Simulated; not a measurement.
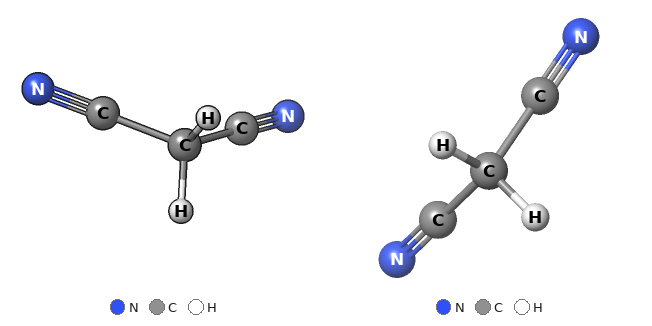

The same structure drawn twice, from different directions.

The computed structure is the end point of a PBE0-D4/def2-TZVP optimisation.

Question: Count the atoms of each element.

Answer: C₃H₂N₂, 7 atoms: 3 carbon, 2 hydrogen and 2 nitrogen.

Question: Name functional groups in it.

Answer: Among them: nitrile.

Question: Write the SMILES.

Answer: N#CCC#N

Question: Count the bonded pairs by element.

Answer: 2 C–N, 2 C–C, 2 C–H.

Question: Describe its rings.

Answer: It has no ring.

More results for the same structure follow; atom numbers are the same in all pictures, views and colours differ.

**Symmetry**

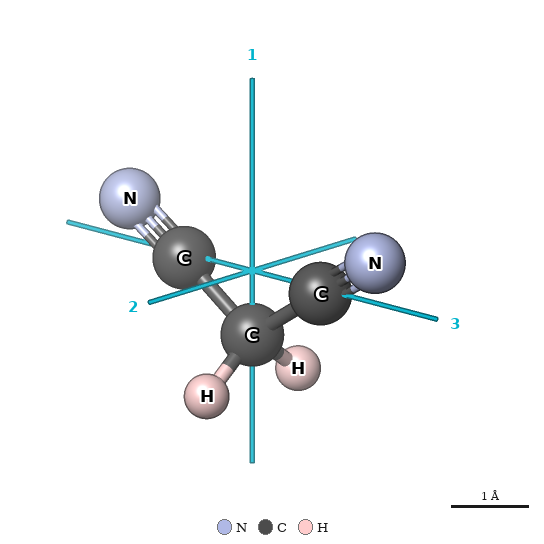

The three principal axes of inertia are drawn and numbered. Atoms fade into the background with distance from the viewer. Masses are those of the most abundant isotopes; constants are for the rigid equilibrium geometry.

Question: Which line is the a axis (least moment of inertia), which b and which c?

Answer: a is line 3, b is line 1, c is line 2; the moments are 23.8, 171, 191 u Å².

Question: What kind of rotor is it, and what are its rotational constants in GHz?

Answer: An asymmetric top (C2v): A = 21.2, B = 2.96, C = 2.64 GHz. Ray's parameter κ is −0.97, close to the prolate limit.

**Electronic properties**

Method: RKS ωB97M-V/def2-TZVPP.

Computed properties:

- dipole moment: 3.86 D
- HOMO energy (Kohn–Sham orbital): −12.39 eV
- LUMO energy (Kohn–Sham orbital): 1.47 eV
- HOMO–LUMO gap: 13.86 eV
- vertical ionisation energy: 12.68 eV

**Vibrations**

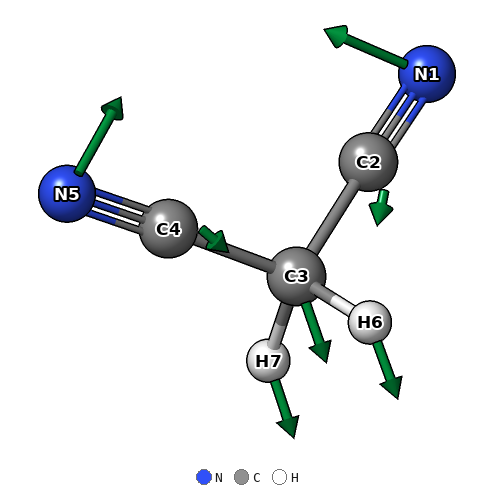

The arrows show one normal mode. Harmonic vibrations computed with RKS PBE0-D4/def2-TZVP at a stationary point of the same level.

Question: Estimate its harmonic wavenumber.

Answer: 147 cm⁻¹; it is mode 1 of 15 counted from the lowest.

**Charges**

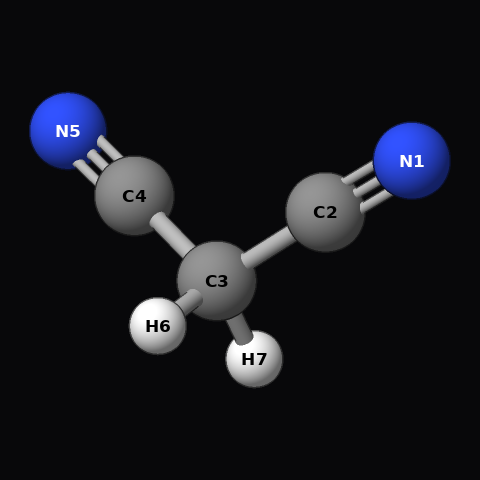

The questions are on Mulliken charges. Properties computed with RKS r2SCAN-D4/def2-TZVPP.

Give the Mulliken charges atom by atom.

```
atom  value (e)
  N1      −0.02
  C2      −0.20
  C3       0.23
  C4      −0.20
  N5      −0.02
  H6       0.11
  H7       0.11
```

**Thermal motion**

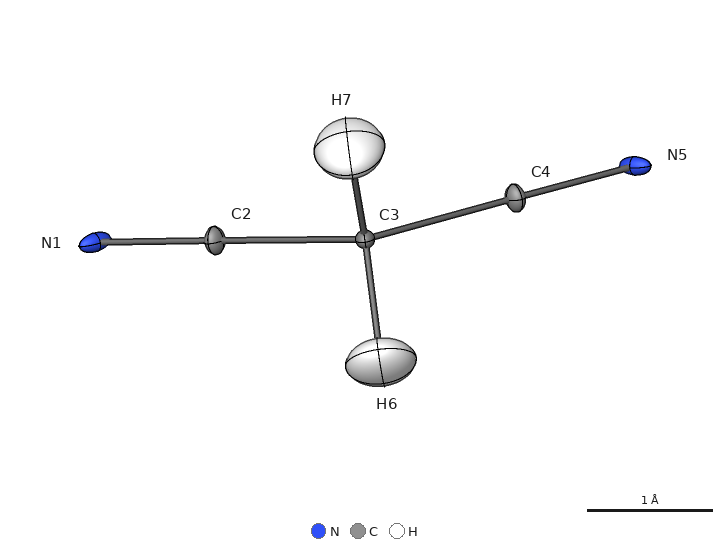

Displacement ellipsoids at the 50 % level, enlarged 1.5 times, from the internal vibrations of the free molecule (harmonic, no overall translation or rotation; no half-axis is drawn under 0.075 Å). Vibrations computed with RKS PBE0-D4/def2-TZVP. Temperature: 100 K.

Give the displacement parameters, one line for each set of equivalent atoms.

```
  atom  U_eq (Å²)   rms amplitudes (Å)
N1, N5     0.0019  0.026, 0.027, 0.065
C2, C4     0.0019  0.033, 0.048, 0.049
    C3     0.0014  0.024, 0.031, 0.051
H6, H7     0.0133  0.078, 0.122, 0.138
```

Mulliken values depend strongly on the basis set and can even reverse the polarity of a bond.

Timing: 5 timed runs behind this (inputs of 7 atoms) took 0.65 to 45 s of wall time each (median 4.6 s), on 4 threads of Arm Neoverse V1. Among them: r2SCAN-D4/def2-TZVPP single point, 2.2 s; wB97M-V/def2-TZVPP single point, 4.6 s; wB97M-V/def2-TZVPP, 26 s; PBE0-D4/def2-TZVP vibrational analysis, 45 s. Launch command: `dft run in.yaml --threads 4 --pin off --events-out ev --progress --plain --max-ram 10444MiB`. The times give a sense of scale, and aren't a controlled comparison. The hosts were shared, and the program was a development build.
